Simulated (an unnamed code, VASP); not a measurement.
**BiSb: VASP beside the unnamed code**

Wanted: the spread between two codes on one cell, functional and k mesh. The cell is generated by rule, not measured, and may not be a known phase. The cell is taken from a series of VASP runs on this material, whose earlier steps may have relaxed, scaled or displaced it; both programs get it as it stands. Valence electrons are named where the data sets of a main pair hold unlike numbers.

Program: the unnamed code. Level of theory: plane waves, with VASP 6.6.1 beside it; band structure at PBE, spin-orbit coupling. Results are calculated unless marked as measured.

The structure was built from a prototype and need not be the compound's stable phase.

**1. The structure**

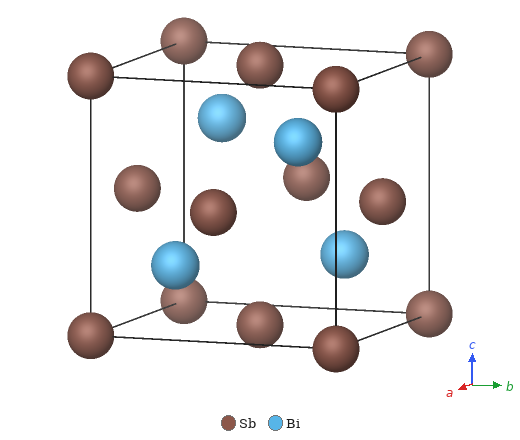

Start, viewed slightly off an axis; antimony brown, bismuth blue. This picture shows the conventional cell, with its axes. Some periodic images of atoms are drawn too.

Coordinates:

```xyz
2
Lattice="0.0000 3.3486 3.3486 3.3486 0.0000 3.3486 3.3486 3.3486 0.0000" Properties=species:S:1:pos:R:3 pbc="T T T"
Sb    0.0000    0.0000    0.0000
Bi    1.6743    1.6743    1.6743
```

**2. VASP: band structure, PBE, spin-orbit coupling**

A single point gives forces, pressure and levels at one fixed geometry, so differences don't come from the geometry; what else differs is listed under the comparison.

Lines of VASP's logs that name or quote its potential files are left out.

The input, INCAR:

```
SYSTEM = BiSb
PREC = Accurate
ENCUT = 400
EDIFF = 1E-06
NELM = 100
ISMEAR = 0
SIGMA = 0.02
LREAL = .FALSE.
ALGO = Normal
GGA = PE
LNONCOLLINEAR = .TRUE.
MAGMOM = 0 0 0 0 0 0
NBANDS = 32
GGA_COMPAT = .FALSE.
LASPH = .TRUE.
LSORBIT = .TRUE.
LORBIT = 11
LWAVE = .FALSE.
LCHARG = .FALSE.
KPAR = 4
ISIF = 2
```

The input, POSCAR:

```
BiSb
1.0
    0.0000000000      3.3486300000      3.3486300000
    3.3486300000      0.0000000000      3.3486300000
    3.3486300000      3.3486300000      0.0000000000
Sb Bi
1 1
Direct
    0.0000000000      0.0000000000      0.0000000000
    0.2500000000      0.2500000000      0.2500000000
```

The input, KPOINTS:

```
Automatic mesh
0
Gamma
8 8 8
0 0 0
```

The input, KPOINTS_OPT:

```
Line mode
16
Line-mode
Reciprocal
  0.00000000   0.00000000   0.00000000 GAMMA
  0.50000000   0.00000000   0.50000000 X

  0.50000000   0.00000000   0.50000000 X
  0.50000000   0.25000000   0.75000000 W

  0.50000000   0.25000000   0.75000000 W
  0.37500000   0.37500000   0.75000000 K

  0.37500000   0.37500000   0.75000000 K
  0.00000000   0.00000000   0.00000000 GAMMA

  0.00000000   0.00000000   0.00000000 GAMMA
  0.50000000   0.50000000   0.50000000 L

  0.50000000   0.50000000   0.50000000 L
  0.62500000   0.25000000   0.62500000 U

  0.62500000   0.25000000   0.62500000 U
  0.50000000   0.25000000   0.75000000 W

  0.50000000   0.25000000   0.75000000 W
  0.50000000   0.50000000   0.50000000 L

  0.50000000   0.50000000   0.50000000 L
  0.37500000   0.37500000   0.75000000 K

  0.62500000   0.25000000   0.62500000 U
  0.50000000   0.00000000   0.50000000 X
```

Potentials, in the order of the species: Sb and Bi_d (PBE family, release 64).

On the command line:

```bash
mpirun -np 4 vasp_ncl
```

Numbers of over 12 decimals in the logs are rounded to 6 here.

What it wrote:

```text
[banner, memory and clock lines left out]
running    4 mpi-ranks, on    1 nodes
 distrk:  each k-point on    1 cores,    4 groups
 distr:  one band on    1 cores,    1 groups

 POSCAR found type information on POSCAR SbBi
 POSCAR found :  2 types and       2 ions
 LDA part: xc-table for (Slater+PW92), standard interpolation
 POSCAR, INCAR and KPOINTS ok, starting setup
 FFT: planning ... GRIDC
 FFT: planning ... GRID_SOFT
 FFT: planning ... GRID
 WAVECAR not read
 entering main loop
       N       E                     dE             d eps       ncg     rms          rms(c)
DAV:   1     0.175183994852E+03    0.17518E+03   -0.80041E+03  2760   0.997E+02
DAV:   2     0.876384106930E+01   -0.16642E+03   -0.16180E+03  2992   0.313E+02
DAV:   3    -0.748186417084E+01   -0.16246E+02   -0.16033E+02  3376   0.117E+02
DAV:   4    -0.806508466310E+01   -0.58322E+00   -0.58144E+00  3288   0.254E+01
DAV:   5    -0.808985372746E+01   -0.24769E-01   -0.24764E-01  3928   0.467E+00    0.276E+00
DAV:   6    -0.804557612543E+01    0.44278E-01   -0.42803E-02  3480   0.117E+00    0.166E+00
DAV:   7    -0.803130210718E+01    0.14274E-01   -0.21811E-02  3352   0.690E-01    0.108E+00
DAV:   8    -0.803019319868E+01    0.11089E-02   -0.33939E-03  4024   0.342E-01    0.239E-01
DAV:   9    -0.803033646544E+01   -0.14327E-03   -0.34189E-04  3232   0.101E-01    0.562E-02
DAV:  10    -0.803037218702E+01   -0.35722E-04   -0.94223E-05  3088   0.761E-02    0.134E-02
DAV:  11    -0.803038893629E+01   -0.16749E-04   -0.20222E-05  3192   0.303E-02    0.111E-02
DAV:  12    -0.803039006616E+01   -0.11299E-05   -0.26859E-06  2832   0.163E-02    0.544E-03
DAV:  13    -0.803039007093E+01   -0.47617E-08   -0.14549E-07  2064   0.422E-03
   1 F= -.80303901E+01 E0= -.80299854E+01  d E =-.809287E-03  mag=     0.0000     0.0000     0.0000
 Start KPOINTS_OPT (optional k-point list driver)
k-point batch [1-43\160]
       N       E                     dE             ncg
DAV:   1     0.210735222786E+03   -0.17676E+05     2752
DAV:   2    -0.680027214934E+04   -0.70110E+04     2944
DAV:   3    -0.748230128568E+04   -0.68203E+03     3456
DAV:   4    -0.750738691868E+04   -0.25086E+02     3464
DAV:   5    -0.750828989478E+04   -0.90298E+00     3896
DAV:   6    -0.750831652568E+04   -0.26631E-01     3904
DAV:   7    -0.750831701600E+04   -0.49032E-03     3960
DAV:   8    -0.750831702814E+04   -0.12137E-04     3592
DAV:   9    -0.750831702844E+04   -0.30370E-06     2296
[...]
k-point batch [130-160\160]
       N       E                     dE             ncg
DAV:   1     0.531844612981E+04   -0.15525E+05     1984
DAV:   2     0.309959989002E+03   -0.50085E+04     2088
DAV:   3    -0.167778369670E+03   -0.47774E+03     2528
DAV:   4    -0.184533368762E+03   -0.16755E+02     2624
DAV:   5    -0.185079493631E+03   -0.54612E+00     2720
DAV:   6    -0.185098444033E+03   -0.18950E-01     2896
DAV:   7    -0.185098884189E+03   -0.44016E-03     2736
DAV:   8    -0.185098894171E+03   -0.99823E-05     2696
DAV:   9    -0.185098894385E+03   -0.21317E-06     1568
```

Parts of OUTCAR (step 2):

```text
ion  position               nearest neighbor table
   1  0.000  0.000  0.000-   2 2.90   2 2.90   2 2.90   2 2.90
   2  0.250  0.250  0.250-   1 2.90   1 2.90   1 2.90   1 2.90

  LATTYP: Found a face centered cubic cell.
 ALAT       =     6.6972600000

 Subroutine GETGRP returns: Found 24 space group operations
 (whereof 24 operations were pure point group operations)

The static configuration has the point symmetry T_d .

 Found     43 irreducible k-points:

   k-points           NKPTS =     43   k-points in BZ     NKDIM =     43   number of bands    NBANDS=     32

   dimension x,y,z NGX =    32 NGY =   32 NGZ =   32
   dimension x,y,z NGXF=    64 NGYF=   64 NGZF=   64

   ENCUT  =  400.0 eV  29.40 Ry    5.42 a.u.   7.72  7.72  7.72*2*pi/ulx,y,z

   NELECT =      20.0000    total number of electrons

 k-points in reciprocal lattice and weights: Automatic mesh
   0.00000000  0.00000000  0.00000000       0.002
   0.12500000  0.00000000  0.00000000       0.008
  -0.12500000  0.00000000  0.00000000       0.008
   0.25000000  0.00000000  0.00000000       0.008
  -0.25000000  0.00000000  0.00000000       0.008
   0.37500000  0.00000000  0.00000000       0.008
  -0.37500000  0.00000000  0.00000000       0.008
   0.50000000  0.00000000  0.00000000       0.008
   0.12500000  0.12500000  0.00000000       0.012
[...]
-0.37500000  0.50000000  0.12500000       0.023
  -0.25000000  0.50000000  0.25000000       0.012

 average (electrostatic) potential at core
       1 -87.3231       2-105.4045

 E-fermi :   5.4686

 k-point     1 :       0.0000    0.0000    0.0000
  band No.  band energies     occupation
    ...
     18       4.2041      1.00000
     19       4.2041      1.00000
     20       4.2041      1.00000
     21       5.4360      0.98940
     22       5.4360      0.98940
     23       6.5553      0.00000
     24       6.5553      0.00000
     25       6.5553      0.00000
     26       6.5553      0.00000
     27       9.1110      0.00000
    ...

 k-point     2 :       0.1250    0.0000    0.0000
  band No.  band energies     occupation
    ...
     16       2.6951      1.00000
     17       3.8861      1.00000
     18       3.8861      1.00000
     19       3.9815      1.00000
     20       3.9899      1.00000
     21       5.9284      0.00000
     22       5.9284      0.00000
     23       6.7711      0.00000
     24       6.7711      0.00000
     25       6.8460      0.00000
    ...

 k-point     3 :      -0.1250    0.0000    0.0000
  band No.  band energies     occupation
    ...
     16       2.6951      1.00000
     17       3.8861      1.00000
     18       3.8861      1.00000
     19       3.9815      1.00000
     20       3.9899      1.00000
     21       5.9284      0.00000
     22       5.9284      0.00000
     23       6.7711      0.00000
     24       6.7711      0.00000
     25       6.8460      0.00000
    ...

  Total        4.3905297      4.3905297      4.3905297     -0.0000000      0.0000000     -0.0000000
  in kB       93.6690282     93.6690282     93.6690282     -0.0000000      0.0000000     -0.0000000
  external PRESSURE =      93.6690282 kB  Pullay stress =       0.0000000 kB

  energy-cutoff  :      400.00
  volume of cell :       75.10
      direct lattice vectors                 reciprocal lattice vectors
     0.000000000  3.348630000  3.348630000    -0.149314794  0.149314794  0.149314794
     3.348630000  0.000000000  3.348630000     0.149314794 -0.149314794  0.149314794
     3.348630000  3.348630000  0.000000000     0.149314794  0.149314794 -0.149314794

 POSITION                                       TOTAL-FORCE (eV/Angst)
 -----------------------------------------------------------------------------------
      0.00000      0.00000      0.00000         0.000000      0.000000      0.000000
      1.67431      1.67431      1.67431        -0.000000     -0.000000     -0.000000
 -----------------------------------------------------------------------------------
    total drift:                               -0.000000     -0.000000     -0.000000

  FREE ENERGIE OF THE ION-ELECTRON SYSTEM (eV)
  ---------------------------------------------------
  free  energy   TOTEN  =        -8.0303900709 eV

  energy  without entropy=       -8.0295807842  energy(sigma->0) =       -8.02998543

 Spin-Orbit-Coupling matrix elements
 Ion:    1  E_soc:     -0.1779018
 Ion:    2  E_soc:     -1.6225992

 total charge
# of ion       s       p       d       tot
------------------------------------------
    1        1.229   1.220   0.030   2.479
    2        1.557   1.407   9.930  12.895
--------------------------------------------------
tot          2.786   2.627   9.960  15.373

 magnetization (x)
# of ion       s       p       d       tot
------------------------------------------
    1        0.000   0.000  -0.000   0.000
    2       -0.000   0.000  -0.000  -0.000
--------------------------------------------------
tot         -0.000   0.000  -0.000   0.000

 magnetization (y)
# of ion       s       p       d       tot
------------------------------------------
    1        0.000  -0.000  -0.000  -0.000
    2       -0.000   0.000   0.000  -0.000
--------------------------------------------------
tot         -0.000  -0.000  -0.000  -0.000

 magnetization (z)
# of ion       s       p       d       tot
------------------------------------------
    1       -0.000   0.000  -0.000   0.000
    2        0.000  -0.000   0.000  -0.000
--------------------------------------------------
tot          0.000  -0.000  -0.000  -0.000

[... 3 further parts left out ...]
```

The run ends at a pressure of 9.37 GPa.

(Part 1 of 2 ends here.)

[Lines on the potential files, build, host, timing and source positions are cut from VASP's logs without a mark.]

[Logs are printed without paths, hosts, clocks, repeated set-up lines and the standing remarks that a program may print on its own settings, such as how far it seeks lower states.]

[Hosts, paths, dates, database ids (printed as entryN), source tags and the programs' standing remarks are cut or masked in the printed files.]
